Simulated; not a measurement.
**Dielectric response of AlP (110) films**

Wanted: ε of zincblende AlP (110) by finite fields on slabs, and the band edges against the vacuum where run.

Main program and level: unnamed code; plane-wave DFT, PBE, built-in PAW, in the first sound run; inputs show where later runs differ.

### Step 1. Starting point

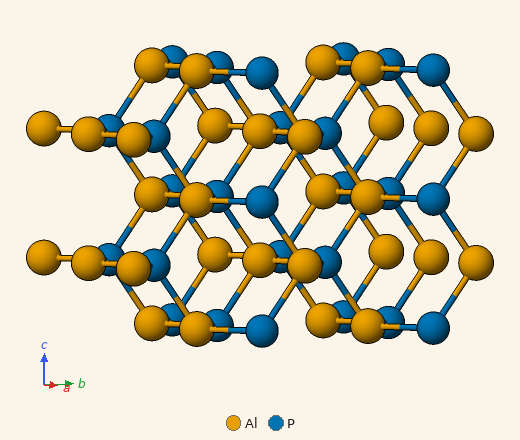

The starting structure, seen from the side, with the c axis up (aluminium orange, phosphorus blue). 2×2×1 cells are drawn. Some periodic images of atoms are drawn too.

The cell holds 10 atoms: 5 Al and 5 P. Its edges and angles: a = 3.861 Å, b = 5.460 Å, c = 25.722 Å, α = 90.0°, β = 90.0°, γ = 90.0°. It derives from AlP (zincblende AlP). Vacuum lies along c.

### Step 2. Relaxation, 10 atoms, units 5

The structure is relaxed first, because levels and dipoles at a surface follow the positions of the outer atoms.

File input.yaml:

```yaml
crystal:
  lattice:
    - [3.86080303, 0.0, 0.0]
    - [0.0, 5.46, 0.0]
    - [0.0, 0.0, 25.7216060506]
  atoms:
    - { symbol: Al, position: [0.5, 0.5, 0.3499003904] }
    - { symbol: P, position: [0.0, 0.75, 0.3499003904] }
    - { symbol: Al, position: [0.0, 0.0, 0.4249501952] }
    - { symbol: P, position: [0.5, 0.25, 0.4249501952] }
    - { symbol: Al, position: [0.5, 0.5, 0.5] }
    - { symbol: P, position: [0.0, 0.75, 0.5] }
    - { symbol: Al, position: [0.0, 0.0, 0.5750498048] }
    - { symbol: P, position: [0.5, 0.25, 0.5750498048] }
    - { symbol: Al, position: [0.5, 0.5, 0.6500996096] }
    - { symbol: P, position: [0.0, 0.75, 0.6500996096] }
kpoints:
  mp_grid: { grid: [8, 6, 1] }
hamiltonian:
  xc: pbe
scf:
  occupations: { method: fixed }
  convergence: { dr2_threshold: 1.0e-09 }
efield:
  axis: 3
  dipole_correction: true
  ramp_position: 0.97
  ramp_width: 0.06
relax:
  f_tol: 0.003
  max_steps: 100
output:
  write_potential: true
  write_density: true
  volumetric_format: npy
```

Run with:

```console
$ dft run input.yaml --threads 4 --pin off --max-ram 12288MiB --backend cpu --events-out ev --progress --plain --runs-dir out
```

Numbers of over 12 decimals in the logs are rounded to 6 here.

The program printed:

```text
Engine: dft, aarch64-unknown-linux-gnu
Pseudopotentials: kind: paw
Pseudopotential: Al, paw, valence charge 3, recommended cutoff 420 eV (normal), Al.paw
Pseudopotential: P, paw, valence charge 5, recommended cutoff 420 eV (normal), P.paw
Functional definition: PBE
  parameter kappa = 0.804
  parameter beta = 0.066725
  exchange = pbe_x(kappa = kappa, mu = beta*pi^2/3)
  correlation = pbe_c(beta = beta)
Crystal: 10 atoms, lattice volume = 542.211 Å³
Basis set: ecut = 420 eV, 10639 PW (Γ), exchange–correlation on 54×80×360 points (8 copies of the dense FFT grid, shifted against one another)
Bands: 30, of which v1, the nominal top of the filled ones, is band 20 counted from 1 (19 counted from 0)
Symmetry: 2 space group operations
k-points: 20 of 48 (time reversal used)
Non-local potential: Al, projectors of the file, l = 0: 2, l = 1: 2, l = 2: 1
Non-local potential: P, projectors of the file, l = 0: 2, l = 1: 2, l = 2: 2
PAW form: soft (Blöchl's): semilocal exchange-correlation on the pseudo side does not see the compensation charge
PAW one-centre angular grid: Al, 110 points (default); XC on 64 Gauss nodes
PAW one-centre angular grid: P, 110 points (default); XC on 64 Gauss nodes
Initial density: superposition of atomic densities (neutral atoms: chi_scale 0, normalization atom), corrected by the library's trained network
Initial wavefunctions: pseudopotential atomic-orbital guess
Functional: x = pbe(κ = 0.804, μ = 0.219515), c = pbe(β = 0.066725)
SCF iter   1: F=—  HF=-6468.433266 eV  |F-HF|=—  |Δ(HF+E_count)|=         —  Δρ=1.51e-3  dr2=2.54e-2  ethr=1.77e-3  p=-0.000 e·Å  D=-7.81e-16 V/Å  ΔV_dip=0.00 eV  dr2_dipole=4.72e-9  V_vac-E_F(+/−)=4.77/4.77 eV  ⟨swp⟩=5.3  Hψ=3013  notcnv=0  defer=160
efield: sawtooth ramp at fractional position 0.9700 (set: `efield.ramp_position`, or a place that a band, a saddle search or an elastic batch's reference lends), width 0.0600; the density the first Hamiltonian is built on has a dipole p = -0.000 e·Å; the dipole correction subtracts the counter field D = -7.81e-16 V/Å, which shifts the + side's vacuum level by +0.00 eV against the − side's; the planar-averaged density in the ramp window peaks in size at 2.5e-6 e/Å³
preconditioner: auto → Resta (q_TF=auto, 1.767 Å⁻¹)  ε∞=2.7  [insulator: Δε(μ)=0.682 eV  Ē_g=7.827 eV  n_scr=46 (ndim 8)  ℏωp=10.1 eV  f_vac=0.535  ε∞_Penn≈2.7  vacuum switching on, ρ_ref=4.4e-3 e/Å³]
SCF iter   2: F=—  HF=-6468.433302 eV  |F-HF|=—  |Δ(HF+E_count)|=   3.64e-5  Δρ=7.50e-4  dr2=4.81e-3  ethr=6.34e-5  p=0.000 e·Å  D=1.02e-5 V/Å  ΔV_dip=-0.00 eV  dr2_dipole=3.29e-8  V_vac-E_F(+/−)=4.75/4.75 eV  ⟨swp⟩=2.6  Hψ=1133  notcnv=0  defer=160  κ⁻¹=1.0e0(r=1)
density mixer auto → broyden: gapped, with many states about μ (density of states about μ 0.43 of a free-electron gas's, 46 screened modes)
SCF iter   3: F=—  HF=-6468.434351 eV  |F-HF|=—  |Δ(HF+E_count)|=   1.05e-3  Δρ=3.59e-4  dr2=1.28e-3  ethr=1.20e-5  p=-0.000 e·Å  D=-2.14e-5 V/Å  ΔV_dip=0.00 eV  dr2_dipole=6.83e-8  V_vac-E_F(+/−)=4.74/4.74 eV  ⟨swp⟩=3.1  Hψ=801  notcnv=0  defer=160  κ⁻¹=2.1e-1(r=2)
SCF iter   4: F=—  HF=-6468.434713 eV  |F-HF|=—  |Δ(HF+E_count)|=   3.62e-4  Δρ=1.48e-4  dr2=1.68e-4  ethr=3.20e-6  p=0.000 e·Å  D=1.65e-5 V/Å  ΔV_dip=-0.00 eV  dr2_dipole=5.10e-8  V_vac-E_F(+/−)=4.75/4.75 eV  ⟨swp⟩=2.3  Hψ=764  notcnv=0  defer=160  κ⁻¹=2.1e-2(r=3)
SCF iter   5: F=—  HF=-6468.434820 eV  |F-HF|=—  |Δ(HF+E_count)|=   1.08e-4  Δρ=4.16e-5  dr2=1.03e-5  ethr=4.21e-7  p=-0.000 e·Å  D=-2.67e-5 V/Å  ΔV_dip=0.00 eV  dr2_dipole=1.21e-7  V_vac-E_F(+/−)=4.75/4.75 eV  ⟨swp⟩=2.1  Hψ=865  notcnv=0  defer=160  κ⁻¹=1.2e-3(r=4)
SCF iter   6: F=—  HF=-6468.434826 eV  |F-HF|=—  |Δ(HF+E_count)|=   5.79e-6  Δρ=1.52e-5  dr2=1.98e-6  ethr=2.57e-8  p=0.000 e·Å  D=5.08e-5 V/Å  ΔV_dip=-0.00 eV  dr2_dipole=4.59e-7  V_vac-E_F(+/−)=4.75/4.75 eV  ⟨swp⟩=2.0  Hψ=880  notcnv=0  defer=160  κ⁻¹=3.0e-4(r=5)
SCF iter   7: F=—  HF=-6468.434751 eV  |F-HF|=—  |Δ(HF+E_count)|=   7.53e-5  Δρ=8.79e-6  dr2=5.77e-7  ethr=4.95e-9  p=-0.000 e·Å  D=-2.43e-5 V/Å  ΔV_dip=0.00 eV  dr2_dipole=1.03e-7  V_vac-E_F(+/−)=4.75/4.75 eV  ⟨swp⟩=2.5  Hψ=827  notcnv=0  defer=160  κ⁻¹=4.5e-5(r=6)
SCF iter   8: F=—  HF=-6468.434751 eV  |F-HF|=—  |Δ(HF+E_count)|=   7.46e-7  Δρ=2.24e-6  dr2=3.22e-8  ethr=1.44e-9  p=0.000 e·Å  D=1.56e-6 V/Å  ΔV_dip=-0.00 eV  dr2_dipole=4.87e-10  V_vac-E_F(+/−)=4.75/4.75 eV  ⟨swp⟩=2.0  Hψ=813  notcnv=0  defer=160  κ⁻¹=4.0e-6(r=7)
SCF iter   9: F=—  HF=-6468.434752 eV  |F-HF|=—  |Δ(HF+E_count)|=   5.35e-8  Δρ=7.10e-7  dr2=2.88e-9  ethr=8.04e-11  p=-0.000 e·Å  D=-1.77e-7 V/Å  ΔV_dip=0.00 eV  dr2_dipole=6.89e-12  V_vac-E_F(+/−)=4.75/4.75 eV  ⟨swp⟩=2.1  Hψ=938  notcnv=0  defer=160  κ⁻¹=2.3e-7(r=8)
SCF iter  10: F=-6468.434752 eV  HF=-6468.434752 eV  |F-HF|=6.38e-10  |Δ(HF+E_count)|=   4.25e-9  Δρ=2.27e-7  dr2=3.02e-10  ethr=2.50e-12  p=0.000 e·Å  D=7.82e-8 V/Å  ΔV_dip=-0.00 eV  dr2_dipole=1.80e-12  V_vac-E_F(+/−)=4.75/4.75 eV  ⟨swp⟩=9.3  Hψ=3571  notcnv=0
SCF 1 converged in 10 iterations: F = -6468.434752 eV  dr2 = 3.02e-10
  greatest PAW one-centre occupation: 0.788 electrons in one spin orbital (limit 2), on the P atom at site 9 (counted from 0), in its partial waves of l = 0
relax step   1: F+E_penalty+E_count = -6468.43475151 eV  Δ(F+E_penalty+E_count) = +0.000e0 eV  max|allowed force component| = 1.404e0 eV/Å  Δτ_max = 0.0000 Å  (10 SCF iters, accepted)
Initial density: handed on by an earlier stage of this run
Initial wavefunctions: those handed on with the density
iter 1 solved again at ethr=3.30e-4 eV; its pass at ethr=3.10e-3 eV (dr2=1.32e-1 eV) is discarded
SCF iter   1: F=—  HF=-6469.401749 eV  |F-HF|=—  |Δ(HF+E_count)|=         —  Δρ=3.81e-3  dr2=1.31e-1  ethr=3.30e-4  p=0.000 e·Å  D=7.82e-8 V/Å  ΔV_dip=-0.00 eV  dr2_dipole=2.47e-11  V_vac-E_F(+/−)=5.09/5.09 eV  ⟨swp⟩=1.0  Hψ=3082  notcnv=0  defer=153
efield: sawtooth ramp at fractional position 0.9700 (set: `efield.ramp_position`, or a place that a band, a saddle search or an elastic batch's reference lends), width 0.0600; the density the first Hamiltonian is built on has a dipole p = 0.000 e·Å; the dipole correction subtracts the counter field D = 7.82e-8 V/Å, which shifts the + side's vacuum level by -0.00 eV against the − side's; the planar-averaged density in the ramp window peaks in size at 8.1e-8 e/Å³
preconditioner: auto → Resta (q_TF=auto, 1.767 Å⁻¹)  ε∞=2.6  [insulator: Δε(μ)=1.408 eV  Ē_g=7.927 eV  n_scr=46 (ndim 8)  ℏωp=10.1 eV  f_vac=0.545  ε∞_Penn≈2.6  vacuum switching on, ρ_ref=4.6e-3 e/Å³]
[...]
SCF iter  11: F=-6469.783739 eV  HF=-6469.783739 eV  |F-HF|=6.09e-11  |Δ(HF+E_count)|=   1.11e-9  Δρ=1.03e-7  dr2=8.68e-11  ethr=2.50e-12  p=0.000 e·Å  D=4.46e-8 V/Å  ΔV_dip=-0.00 eV  dr2_dipole=3.71e-13  V_vac-E_F(+/−)=5.61/5.61 eV  ⟨swp⟩=8.7  Hψ=3344  notcnv=0
SCF 3 converged in 11 iterations: F = -6469.783739 eV  dr2 = 8.68e-11
  greatest PAW one-centre occupation: 0.799 electrons in one spin orbital (limit 2), on the P atom at site 9 (counted from 0), in its partial waves of l = 0
relax step   3: F+E_penalty+E_count = -6469.78373871 eV  Δ(F+E_penalty+E_count) = -3.883e-1 eV  max|allowed force component| = 2.637e-1 eV/Å  Δτ_max = 0.1980 Å  (11 SCF iters, accepted)
[...]
relax step   4: F+E_penalty+E_count = -6469.82330228 eV  Δ(F+E_penalty+E_count) = -3.956e-2 eV  max|allowed force component| = 5.280e-2 eV/Å  Δτ_max = 0.0950 Å  (10 SCF iters, accepted)
[...]
relax step   5: F+E_penalty+E_count = -6469.82418600 eV  Δ(F+E_penalty+E_count) = -8.837e-4 eV  max|allowed force component| = 1.217e-2 eV/Å  Δτ_max = 0.0080 Å  (7 SCF iters, accepted)
[...]
relax step   6: F+E_penalty+E_count = -6469.82423127 eV  Δ(F+E_penalty+E_count) = -4.526e-5 eV  max|allowed force component| = 4.493e-3 eV/Å  Δτ_max = 0.0026 Å  (7 SCF iters, accepted)
SCF iter   1: F=—  HF=-6469.824315 eV  |F-HF|=—  |Δ(HF+E_count)|=         —  Δρ=1.28e-5  dr2=1.67e-6  ethr=2.32e-8  p=-0.000 e·Å  D=-8.13e-7 V/Å  ΔV_dip=0.00 eV  dr2_dipole=1.21e-10  V_vac-E_F(+/−)=5.65/5.65 eV  ⟨swp⟩=2.0  Hψ=1320  notcnv=0  defer=152
efield: sawtooth ramp at fractional position 0.9700 (set: `efield.ramp_position`, or a place that a band, a saddle search or an elastic batch's reference lends), width 0.0600; the density the first Hamiltonian is built on has a dipole p = -0.000 e·Å; the dipole correction subtracts the counter field D = -8.13e-7 V/Å, which shifts the + side's vacuum level by +0.00 eV against the − side's; the planar-averaged density in the ramp window peaks in size at 3.2e-8 e/Å³
preconditioner: auto → Resta (q_TF=auto, 1.767 Å⁻¹)  ε∞=2.6  [insulator: Δε(μ)=0.988 eV  Ē_g=7.992 eV  n_scr=46 (ndim 8)  ℏωp=10.1 eV  f_vac=0.547  ε∞_Penn≈2.6  vacuum switching on, ρ_ref=4.6e-3 e/Å³]
SCF iter   2: F=—  HF=-6469.824233 eV  |F-HF|=—  |Δ(HF+E_count)|=   8.26e-5  Δρ=5.37e-6  dr2=2.80e-7  ethr=4.17e-9  p=0.000 e·Å  D=9.78e-7 V/Å  ΔV_dip=-0.00 eV  dr2_dipole=7.96e-11  V_vac-E_F(+/−)=5.65/5.65 eV  ⟨swp⟩=2.8  Hψ=1060  notcnv=0  defer=144  κ⁻¹=1.0e0(r=1)
density mixer auto → broyden: gapped, where msr1 would fit the directions that read negative (density of states about μ 0.15 of a free-electron gas's, 46 screened modes)
SCF iter   3: F=—  HF=-6469.824233 eV  |F-HF|=—  |Δ(HF+E_count)|=   2.88e-8  Δρ=3.55e-6  dr2=6.46e-8  ethr=7.00e-10  p=-0.000 e·Å  D=-3.30e-7 V/Å  ΔV_dip=0.00 eV  dr2_dipole=3.33e-11  V_vac-E_F(+/−)=5.65/5.65 eV  ⟨swp⟩=2.0  Hψ=664  notcnv=0  defer=144  κ⁻¹=7.5e-2(r=2)
SCF iter   4: F=—  HF=-6469.824233 eV  |F-HF|=—  |Δ(HF+E_count)|=   1.68e-9  Δρ=1.10e-6  dr2=6.95e-9  ethr=1.62e-10  p=0.000 e·Å  D=6.60e-7 V/Å  ΔV_dip=-0.00 eV  dr2_dipole=3.07e-11  V_vac-E_F(+/−)=5.65/5.65 eV  ⟨swp⟩=2.1  Hψ=901  notcnv=0  defer=144  κ⁻¹=7.2e-3(r=3)
SCF iter   5: F=-6469.824233 eV  HF=-6469.824233 eV  |F-HF|=3.73e-11  |Δ(HF+E_count)|=  7.61e-10  Δρ=2.22e-7  dr2=4.39e-10  ethr=2.50e-12  p=-0.000 e·Å  D=-5.20e-7 V/Å  ΔV_dip=0.00 eV  dr2_dipole=6.24e-11  V_vac-E_F(+/−)=5.65/5.65 eV  ⟨swp⟩=7.3  Hψ=3729  notcnv=0
SCF 7 converged in 5 iterations: F = -6469.824233 eV  dr2 = 4.39e-10
relax step   7: F+E_penalty+E_count = -6469.82423269 eV  Δ(F+E_penalty+E_count) = -1.418e-6 eV  max|allowed force component| = 4.359e-4 eV/Å  Δτ_max = 0.0004 Å  (5 SCF iters, accepted)
NSCF: frozen V_eff on 20 k-points
the band table was solved once a step of the walk had ended and its energy, with any forces and stress, was formed, with the checks that follow a solve (4735 applications of the Hamiltonian). They found nothing against the state; the energy, forces and stress were not computed again (output.eigenvalues in the input reference)
WARN: The output density's exchange-correlation potential varies sharply where the density is thin. Do not read a vacuum level from v_tot or v_xc, or from such a field of the output density. On a cell that repeats whose density bears no net charge and no dipole along the vacuum's axis use v_es (v_loc + v_h of the components); under efield.dipole_correction with no amplitude use v_es + v_field, which holds any externa [...]
SCF converged after 5 iterations
Stability not checked: this state was not tested for a lower state beside it, because the mixer in use, unlike msr1, does not test its closes by its own steps (another_mixer; see scf.mixing.algorithm and scf.lower_state_search)
Free energy (F): -6469.824233 eV
Harris-Foulkes:  -6469.824233 eV  (|F-HF|=3.73e-11)
Internal energy: -6469.824233 eV  (E = F + TS)
E sigma→0 (E₀):  -6469.824233 eV
Fermi energy:    -1.615768 eV
Dipole field:    D = 0.000006 V/Å  (p = 0.000018 e·Å, saw-weighted, corrected)
Work function:   Φ+ = 5.6491 eV   Φ− = 5.6492 eV
Levels:          The Fermi level and band energies are counted from a zero that moves with the ramp; work functions are not
--- Per-component energies (eV) ---
  E_band       = -232.700053
  E_kinetic    = 460.949913
  E_local      = -11851.187996  (includes V_loc(G=0)·N_el)
  E_nonlocal   = 222.998849
  E_hartree    = 5717.765856
  E_xc         = -503.399324
  E_vxc        = -444.477108  (∫ρ·V_xc dr)
  E_paw        = -5184.128751  (= ΣΔE_a)
  E_vpaw       = -56.515083  (= ΣTr[D̂ρ^β])
  E_aug_tail   = 0.000005  (compensation charges beyond the density's cutoff)
  E_efield     = 0.000000  (sawtooth field / dipole correction)
  E_vefield    = 0.000000  (∫n·V_field dr)
  E_ewald      = 4667.177216
  E_smearing   = -0.000000  (= −TS)
  E_closure    = 0.000000  (closes the sum)
  Σ components = -6469.824233   (vs F -6469.824233, Δ=0.00e0)
--- Forces (eV/Å), atoms counted from 1 ---
  atom   1  Al     0.00000000     0.00008329    -0.00003257
  atom   2  P      0.00000000     0.00012279     0.00005625
  atom   3  Al     0.00000000    -0.00001105     0.00001452
  atom   4  P      0.00000000     0.00006827     0.00025628
  atom   5  Al     0.00000000    -0.00043535    -0.00000241
  atom   6  P      0.00000000    -0.00008431     0.00000148
  atom   7  Al     0.00000000    -0.00001169    -0.00001889
  atom   8  P      0.00000000     0.00006871    -0.00025519
  atom   9  Al     0.00000000     0.00008222     0.00002970
  atom  10  P      0.00000000     0.00012243    -0.00005681
  max |Σ_I F_I| component: 7.64e-6 eV/Å
--- Band table (eV; the first three rows and the last of 20) ---
  k-point 0: bands = [... 16 lower, -2.0080, -1.8928, -1.8866, -1.6158, 0.1677, 0.8726, 0.8778, 1.5270, ... 6 higher]
  k-point 1: bands = [... 16 lower, -2.1288, -1.9737, -1.8521, -1.7996, 0.3062, 0.9857, 1.1249, 1.5888, ... 6 higher]
  k-point 2: bands = [... 16 lower, -2.2108, -2.1897, -2.1416, -1.8401, 0.6557, 1.1512, 1.3020, 1.5096, ... 6 higher]
  k-point 19: bands = [... 16 lower, -2.9327, -2.6909, -2.0368, -1.8881, 0.3828, 1.0717, 1.7765, 2.1205, ... 6 higher]
--- Relaxed structure (7 steps of the walk, 7 accepted, 0 SCFs on fresh bases) ---
  F+E_penalty+E_count = -6469.82423269 eV   max|allowed force component| = 4.359e-4 eV/Å
  atoms:
    - { symbol: Al, position: [0.5, 0.553672, 0.365134] }
    - { symbol: P, position: [0.0, 0.759540, 0.340475] }
    - { symbol: Al, position: [0.0, -0.025342, 0.420914] }
    - { symbol: P, position: [0.5, 0.228223, 0.424178] }
    - { symbol: Al, position: [0.5, 0.480484, 0.500000] }
    - { symbol: P, position: [0.0, 0.737331, 0.500000] }
    - { symbol: Al, position: [0.0, -0.025342, 0.579086] }
    - { symbol: P, position: [0.5, 0.228223, 0.575822] }
    - { symbol: Al, position: [0.5, 0.553672, 0.634866] }
    - { symbol: P, position: [0.0, 0.759540, 0.659525] }
```

Wall time 42 s (4 threads of Arm Neoverse V2, shared host); peak memory 0.88 GiB.

Relaxation path:

```csv
step,energy less that of the first step (eV),largest force component (eV/Å)
1,0.0000,1.4039
2,-0.9607,0.8976
3,-1.3490,0.2637
4,-1.3885,0.0528
5,-1.3894,0.0122
6,-1.3895,0.0045
7,-1.3895,0.0004
```

Forces are held to the 2 operations that the run works with; a distortion that breaks them can't arise in this run.

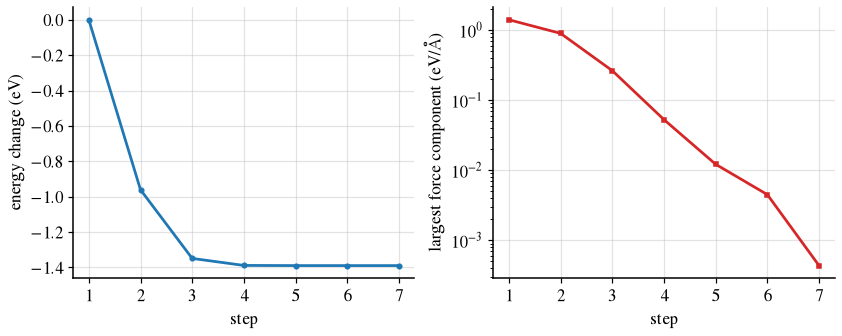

Energy and largest force along the relaxation.

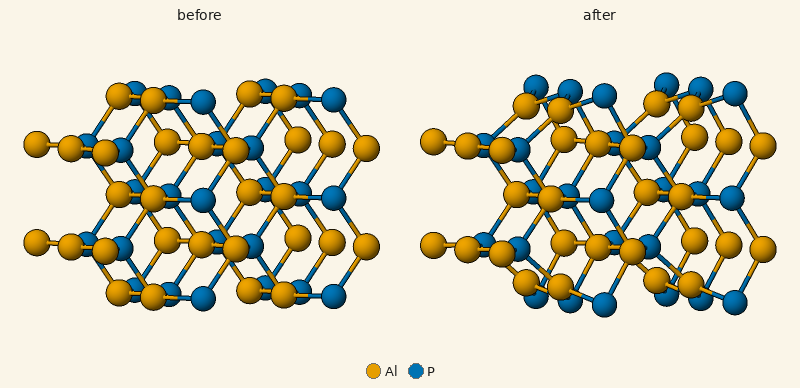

The structure before and after the relaxation, drawn at the same scale.

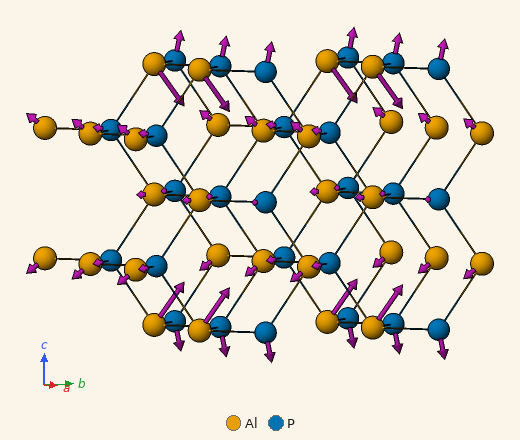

Displacements in the relaxation, exaggerated; the longest in the cell stands for 0.49 Å. 2×2×1 cells are drawn. Some periodic images of atoms are drawn too.

The atoms that moved most (Å):

```csv
atom,dx,dy,dz,length
Al9,0.000,0.293,-0.392,0.489
Al1,0.000,0.293,0.392,0.489
P10,0.000,0.052,0.242,0.248
P2,0.000,0.052,-0.242,0.248
Al3,0.000,-0.138,-0.104,0.173
Al7,0.000,-0.138,0.104,0.173
P4,0.000,-0.119,-0.020,0.121
P8,0.000,-0.119,0.020,0.121
```

This step gave:

```
gap on the k-mesh             : 0.9875 eV
dipole along the normal       : 1.78e-5 e·Å
ionisation energy, upper face : 5.649 eV
electron affinity, upper face : 4.662 eV
```

Running mean over 1.93 Å of the planar mean; the ramp of the sawtooth is left out. Table of electron's electrostatic potential energy less the highest filled level by z:

```csv
z (Å),electron's electrostatic potential energy less the highest filled level (eV)
4,5.65
6,5.62
8,1.44
10,-3.05
12,-2.64
14,-2.70
16,-2.86
18,2.89
20,5.64
22,5.65
```

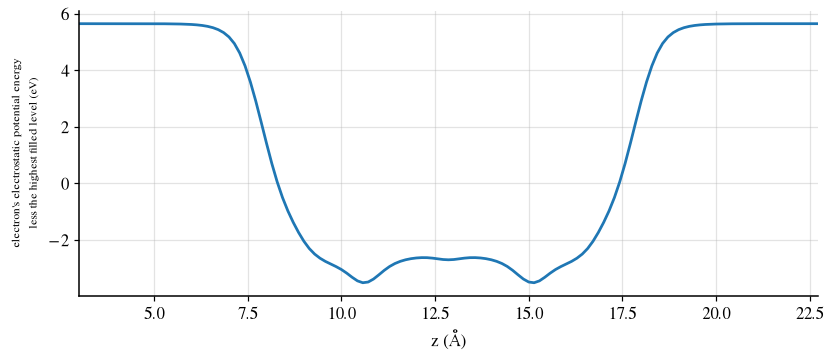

Electron's electrostatic potential energy less the highest filled level, plotted against z.

The relaxation took 7 steps and lowered the energy by 1.4 eV; the largest force on the free atoms ends at 4.4e-4 eV/Å.

The gap is 0.99 eV, with the valence edge 5.65 eV and the conduction edge 4.66 eV under the upper vacuum level.

[end of part 1 of 5]

[Logs are printed without paths, hosts, clocks, repeated set-up lines and the standing remarks that a program may print on its own settings, such as how far it seeks lower states.]

[Hosts, paths, dates, database ids (printed as entryN), source tags and the programs' standing remarks are cut or masked in the printed files.]

[Maps of the electrostatic potential energy from the program leave out the sawtooth potential of an applied field or a dipole correction, so their vacuum need not be flat; planar profiles and work functions include it.]
